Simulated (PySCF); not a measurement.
**NMR shielding calculation of C$_{5}$H$_{13}$NSi**

The run: NMR shielding calculation of C$_{5}$H$_{13}$NSi. Method and program: GIAO PBE0/pcSseg-1 NMR shielding, non-relativistic, gas phase (PySCF 2.14.0).

The geometry comes from this level: GFN2-xTB. Figures and captions count atoms from 1; the log counts them from 0 in places.

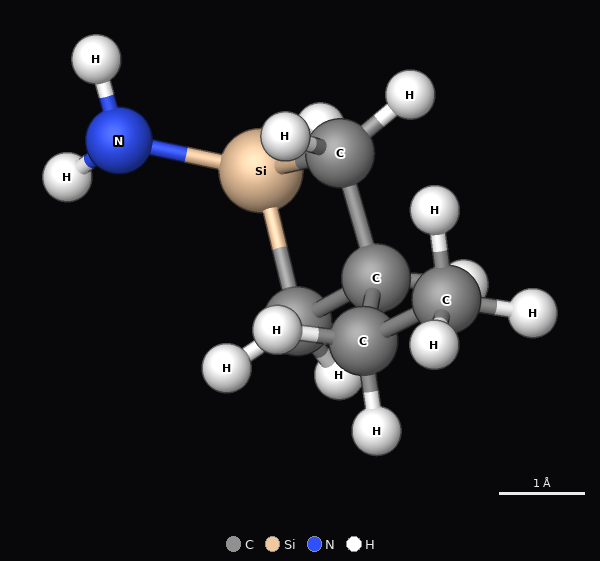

**Figure 1.** The structure as given in the input (ball-and-stick view, seen at a tilt).

## Summary

| quantity | value |
| --- | --- |
| outcome | converged |
| total energy | −542.144435 hartree |
| HOMO | −7.08 eV |
| LUMO | 1.11 eV |
| dipole moment | 1.33 D |
| isotropic shielding, C | 147.1 to 172.7 ppm |
| isotropic shielding, Si | 367.2 ppm |
| isotropic shielding, N | 248.8 ppm |
| isotropic shielding, H | 26.1 to 31.4 ppm |
| hardware | 1 CPU thread, shared host |
| wall time | 27 s |
| peak memory | 0.85 GiB |

## Input
```
{"job": {"kind": "nmr", "xc": "PBE0", "basis": "pcSseg-1"}, "charge": 0, "multiplicity": 1}
C     -2.752541     0.316024    -0.052251
C     -1.578129    -0.653126    -0.125109
C     -0.352070    -0.131524     0.611217
C      0.841597    -1.111853     0.620748
Si     2.036799     0.307177     0.204086
N      2.912696     0.063751    -1.263164
C      0.322586     1.094275    -0.043576
H     -2.479446     1.278720    -0.478215
H     -3.052376     0.473020     0.982218
H     -3.606903    -0.073489    -0.602104
H     -1.874108    -1.612090     0.309792
H     -1.315954    -0.829904    -1.171487
H     -0.632798     0.111941     1.639385
H      0.748756    -1.852479    -0.170837
H      0.960673    -1.646395     1.559449
H      2.800622     0.832519     1.346638
H      3.270303     0.878589    -1.736251
H      3.612055    -0.661870    -1.274548
H      0.034456     1.191556    -1.088382
H      0.098634     2.035836     0.451180
```

The first line tells a small driver script what to run in PySCF; the rest is the geometry in Å.

Launch command:
```bash
OMP_NUM_THREADS=1 python <driver script> task.json out
```

## The program's output
```
coarse grid: 16176 points
cycle   1  E = -542.0102188967  dE =  6.574e-01  |g| = 6.130e-01  |ddm| = 3.877e+00
cycle   2  E = -541.9521857745  dE =  5.803e-02  |g| = 7.852e-01  |ddm| = 1.361e+00
cycle   3  E = -542.1042160838  dE = -1.520e-01  |g| = 5.254e-02  |ddm| = 8.527e-01
cycle   4  E = -542.1047666255  dE = -5.505e-04  |g| = 2.467e-02  |ddm| = 7.633e-02
cycle   5  E = -542.1049056649  dE = -1.390e-04  |g| = 4.527e-03  |ddm| = 2.116e-02
cycle   6  E = -542.1049104686  dE = -4.804e-06  |g| = 8.514e-04  |ddm| = 5.241e-03
final grid: 148800 points
cycle   7  E = -542.1444102653  dE = -4.663e-05  |g| = 9.815e-03  |ddm| = 3.263e-02
cycle   8  E = -542.1443950660  dE =  1.520e-05  |g| = 1.257e-02  |ddm| = 2.113e-02
cycle   9  E = -542.1444346719  dE = -3.961e-05  |g| = 6.746e-04  |ddm| = 1.225e-02
cycle  10  E = -542.1444347662  dE = -9.427e-08  |g| = 2.473e-04  |ddm| = 8.684e-04
cycle  11  E = -542.1444347805  dE = -1.428e-08  |g| = 4.285e-05  |ddm| = 1.998e-04
cycle  12  E = -542.1444347809  dE = -4.138e-10  |g| = 1.043e-05  |ddm| = 6.091e-05
```

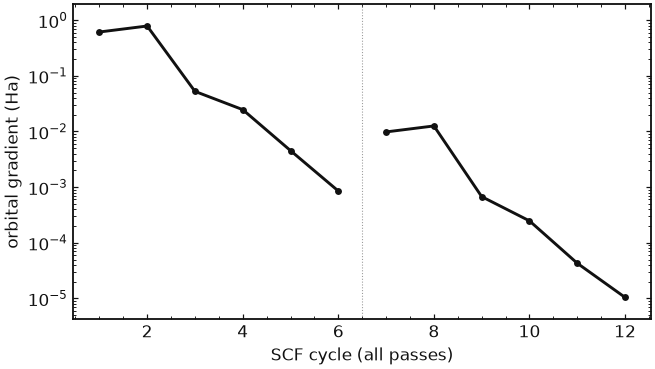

**Figure 2.** Convergence of the self-consistent field: orbital gradient against the SCF cycle. The dotted line marks the change from a coarse to the final integration grid. The first 6 cycles use a coarse grid, the final grid takes over at cycle 7, and the field converges after 12 cycles in all.

```
converged SCF energy = -542.1444347809

GIAO shielding tensors (ppm)
atom      isotropic    diamagn.    paramagn.     s11        s22        s33       span
  0 C      172.653     246.355     -73.702    158.467    171.786    187.705     29.238
  1 C      147.094     247.085     -99.991    133.302    139.150    168.830     35.528
  2 C      154.189     252.220     -98.031    144.096    152.645    165.826     21.730
  3 C      163.041     253.962     -90.921    144.649    156.688    187.786     43.137
  4 Si     367.178     880.717    -513.538    335.770    349.758    416.006     80.237
  5 N      248.795     312.873     -64.078    219.535    259.384    267.467     47.932
  6 C      164.104     254.437     -90.333    148.455    156.147    187.708     39.253
  7 H       30.601      30.558       0.043     25.849     30.813     35.140      9.291
  8 H       31.028      29.677       1.351     26.719     28.868     37.497     10.777
  9 H       30.630      27.924       2.706     25.912     27.647     38.331     12.418
 10 H       30.032      31.695      -1.663     25.081     29.623     35.390     10.309
 11 H       30.463      32.754      -2.291     26.472     30.950     33.966      7.494
 12 H       29.808      35.071      -5.263     26.792     28.900     33.731      6.939
 13 H       30.739      33.011      -2.272     27.333     29.864     35.019      7.686
 14 H       30.165      31.845      -1.680     26.261     27.712     36.523     10.262
 15 H       26.101      29.525      -3.424     21.832     25.172     31.299      9.467
 16 H       31.375      28.797       2.578     24.393     27.126     42.606     18.214
 17 H       31.373      28.375       2.998     24.412     27.076     42.631     18.218
 18 H       30.918      33.642      -2.724     27.286     30.562     34.906      7.621
 19 H       30.175      32.546      -2.371     26.233     28.223     36.069      9.836
```

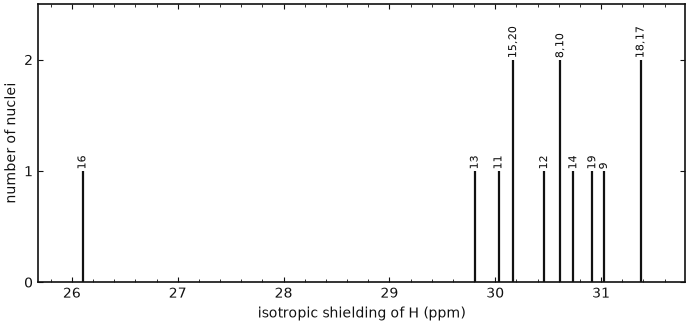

**Figure 3.** Isotropic shieldings of the hydrogen nuclei in this fixed geometry, labelled by atom number; shielding grows to the right, so chemical shift grows to the left. The least shielded is H16 (26.1 ppm), the most shielded H17 (31.4 ppm).

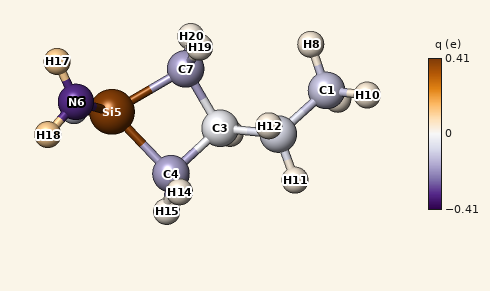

**Figure 4.** Hirshfeld charges, as the colour of each atom (ball-and-stick view, seen at a tilt; atoms are numbered from 1 in the order of the input). By element: C −0.17 to −0.02, Si +0.39, N −0.32 and H −0.10 to +0.12 e.

Hardware used: one thread of Arm Neoverse V1. The machine was shared with other jobs.
